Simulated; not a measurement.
**C₃H₇BS: a ladder of functionals and wavefunction methods**

Aim: compute C₃H₇BS with functionals from several rungs and with coupled cluster, and see how far each lands from CCSD(T) at the basis-set limit for the atomisation energy.

Program: an electronic-structure code, Gaussian basis. Level of theory: functionals in def2-TZVPP, the program's frozen cores in correlated methods. These are calculated values, not measurements.

Levels to be run: LDA (SPW92), PBE-D4, revPBE-D4, BLYP-D4, r2SCAN-D4, B97M-V, PBE0-D4, B3LYP-D4, r2SCANh-D4, r2SCAN0-D4, HSE06-D4, BHLYP-D4, CAM-B3LYP-D4, LC-ωPBE, ωB97X-V, ωB97M-V, B2PLYP, PBE-QIDH; CCSD(T)/def2-SVP; CCSD(T)/def2-TZVPP; MP2/def2-QZVPP; extrapolation to the limit; RPA on PBE.

### 1 The relaxed structure

The geometry comes from an earlier relaxation with PBE0-D4 in a triple-zeta def2 set; it is a stationary point, not always the lowest conformer.

12 atoms, charge 0, spin multiplicity 1.

Atoms are counted from 1 here; the program's logs count them from 0.

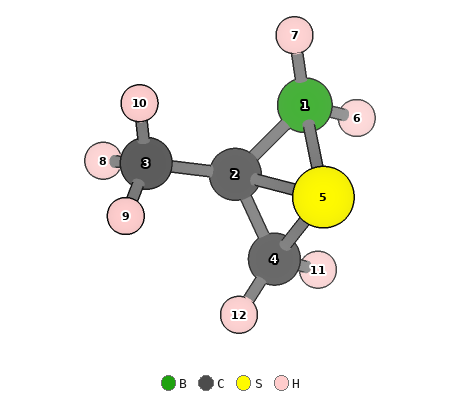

The geometry (boron green, carbon dark grey, sulfur yellow, hydrogen pink); atoms are numbered from 1 in the order of the file.

### 2 LDA

This LDA is Slater exchange with PW92 correlation.

The input, in.yaml:

```yaml
crystal:
  periodic: [false, false, false]
  atoms:
    - {symbol: B, position_ang: [-0.854254, 1.285965, -0.250711]}
    - {symbol: C, position_ang: [-0.053337, 0.000362, 0.115170]}
    - {symbol: C, position_ang: [1.187196, -0.135906, 0.930290]}
    - {symbol: C, position_ang: [-0.618519, -1.130526, -0.631900]}
    - {symbol: S, position_ang: [0.064467, 0.158084, -1.735198]}
    - {symbol: H, position_ang: [-2.037938, 1.203004, -0.420142]}
    - {symbol: H, position_ang: [-0.323821, 2.348640, -0.091210]}
    - {symbol: H, position_ang: [0.897591, -0.374581, 1.959141]}
    - {symbol: H, position_ang: [1.841165, -0.933096, 0.568142]}
    - {symbol: H, position_ang: [1.741963, 0.802273, 0.953214]}
    - {symbol: H, position_ang: [-1.698171, -1.211049, -0.710342]}
    - {symbol: H, position_ang: [-0.069546, -2.068270, -0.652355]}
basis:
  gaussian: {orbitals: def2-TZVPP}
hamiltonian: {xc: lda}
output: {orbitals: {seedname: orbitals}}
```

The runs that follow: PBE-D4 (GGA); revPBE-D4 (GGA); BLYP-D4 (GGA); r2SCAN-D4 (meta-GGA); B97M-V (meta-GGA); PBE0-D4 (hybrid); B3LYP-D4 (hybrid); r2SCANh-D4 (hybrid); r2SCAN0-D4 (hybrid); HSE06-D4 (hybrid); BHLYP-D4 (hybrid); CAM-B3LYP-D4 (range-separated); LC-ωPBE (range-separated); ωB97X-V (range-separated); ωB97M-V (range-separated); B2PLYP (double hybrid); PBE-QIDH (double hybrid); CCSD(T) in def2-SVP; CCSD(T) in def2-TZVPP; MP2 in def2-QZVPP; RPA on PBE orbitals.

Q: Predict the results of all the runs planned. Wanted: atomisation energy, CCSD(T)/CBS; farthest beyond LDA; mean size of error, GGA; mean size of error, meta-GGA; mean size of error, hybrid; mean size of error, range-separated; mean size of error, double hybrid; gap, smallest and largest; T1 diagnostic.

As calculated:

| quantity | value |
| --- | --- |
| atomisation energy, CCSD(T)/CBS | 47.889 eV |
| functionals within 0.239 eV (0.5 %) | BLYP-D4, B3LYP-D4, r2SCAN0-D4, CAM-B3LYP-D4, LC-ωPBE |
| farthest beyond LDA | PBE-D4 (+1.395 eV) |
| mean size of error, GGA | 0.614 eV |
| mean size of error, meta-GGA | 0.512 eV |
| mean size of error, hybrid | 0.498 eV |
| mean size of error, range-separated | 0.227 eV |
| mean size of error, double hybrid | 0.338 eV |
| gap, smallest and largest | 4.87 eV (LDA (SPW92)), 12.14 eV (LC-ωPBE) |
| T1 diagnostic | 0.0116 |
| triples share of the correlation energy | 4.6 % |

**Reading.** The LDA atomisation energy is off by 7.142 eV (15 %): it overbinds. PBE-D4 misses by +1.395 eV. Double hybrids carry the basis error of their MP2 part in triple zeta, and no dispersion term here, so their miss is partly the set-up's. Taken by rung, range-separated functionals do best (0.227 eV on average) and GGA ones worst beyond LDA (0.614 eV). The gap between the best rungs is small, so their order is not settled. Misses under about 0.239 eV are within the doubt on the reference itself, which lacks core-valence correlation, relativity and higher excitations. Hartree-Fock recovers 74 % of the binding; the rest is correlation. CCSD(T) in def2-SVP is off by -2.073 eV, more than most functionals: a good method in a small basis is no reference. Orbital gaps span 4.9 to 12.1 eV; exact exchange widens them.

Time and hardware: 22 of the runs behind this (inputs of 12 atoms) took 1.7 s to 2.7 min of wall time each (median 5.8 s), on 4 threads (processor not recorded). Among them: revPBE-D4/def2-TZVPP single point, 2.6 s; PBE-D4/def2-TZVPP single point, 3 s; CAM-B3LYP-D4/def2-TZVPP single point, 3.8 s; r2SCANh-D4/def2-TZVPP single point, 6 s; B97M-V/def2-TZVPP single point, 11 s; CCSD(T)/def2-TZVPP single point, 2.7 min. This isn't a like-for-like benchmark. The program was a development build.
